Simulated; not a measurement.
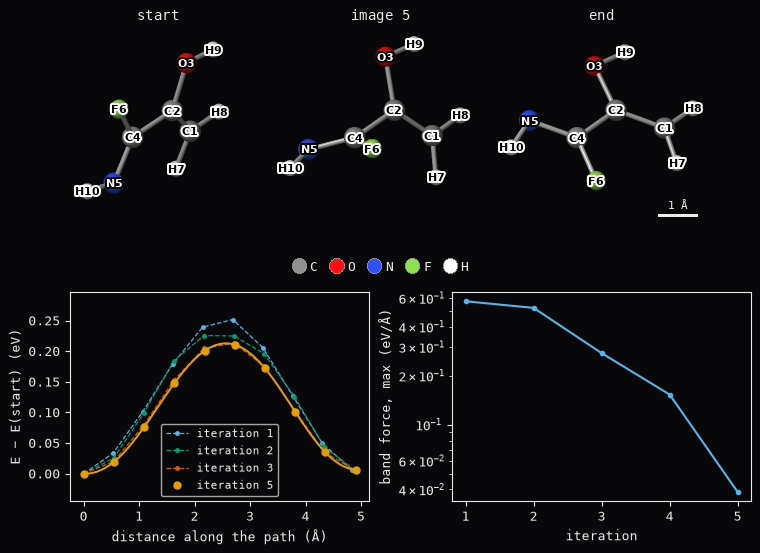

A nudged-elastic-band calculation for C$_{3}$H$_{4}$FNO. Images are numbered from 0 (start) to 9 (end). The plot follows the band through its iterations. Style: ball-and-stick. Shown from a free direction.

These are results of RKS r2SCAN/STO-3G, not measurements.

Input
```yaml
crystal:
  periodic: [false, false, false]
  atoms:
    - { symbol: C, position_ang: [0.378588, -1.39564, 0.236831] }
    - { symbol: C, position_ang: [0.0451, -0.108072, 0.484621] }
    - { symbol: O, position_ang: [-0.091302, 0.501807, 1.750004] }
    - { symbol: C, position_ang: [-0.239942, 0.895888, -0.622336] }
    - { symbol: "N", position_ang: [-0.198399, 0.554144, -1.901072] }
    - { symbol: F, position_ang: [-0.532562, 2.154695, -0.15395] }
    - { symbol: H, position_ang: [0.450765, -1.741519, -0.795888] }
    - { symbol: H, position_ang: [0.579687, -2.105979, 1.043447] }
    - { symbol: H, position_ang: [0.125618, -0.270242, 2.387472] }
    - { symbol: H, position_ang: [-0.434552, 1.463718, -2.426229] }
basis:
  gaussian: { orbitals: STO-3G }
hamiltonian:
  xc: r2scan
neb:
  order_check: false
  images: 8
  f_tol: 0.05
  max_iterations: 45
  initial_path: idpp
  climbing: false
  final_atoms:
    - { symbol: C, position_ang: [0.39358704, -1.45016024, 0.34733409] }
    - { symbol: C, position_ang: [0.05086831, -0.14116513, 0.42300293] }
    - { symbol: O, position_ang: [-0.11866582, 0.61868943, 1.59456268] }
    - { symbol: C, position_ang: [-0.19981133, 0.69665848, -0.8201449] }
    - { symbol: "N", position_ang: [-0.50072295, 1.98356029, -0.73027752] }
    - { symbol: F, position_ang: [-0.08065912, -0.00293734, -1.99707177] }
    - { symbol: H, position_ang: [0.49490833, -1.93047202, -0.62714723] }
    - { symbol: H, position_ang: [0.57426126, -2.05411472, 1.23982265] }
    - { symbol: H, position_ang: [0.08494507, -0.07078089, 2.32703518] }
    - { symbol: H, position_ang: [-0.61570979, 2.29952213, -1.75421613] }
```

Command:
```bash
dft run input.yaml --threads 1 --pin off --max-ram 2048MiB --backend cpu --events-out ev --progress --plain --runs-dir out
```

### Did the band converge, and can the barrier be trusted?

The run is converged, with reservations. The band converged in 5 iterations. The largest component of the band force went from 0.57 to 0.039 eV/Å. No image climbed, so unless symmetry puts the highest image on the saddle point, the true maximum along this path can be higher. The first iteration put the highest image at 0.252 eV. Forward barrier 0.211 eV, backward barrier 0.204 eV, with image 5 at the top; the reaction energy is +0.006 eV.

Limits of the set-up: STO-3G is a minimal basis, so the numbers are rough.

The run took 4.6 min on 1 thread of Intel(R) Xeon(R) Processor @ 2.50GHz (Skylake/Cascade Lake) (shared host), peak memory 0.13 GiB.
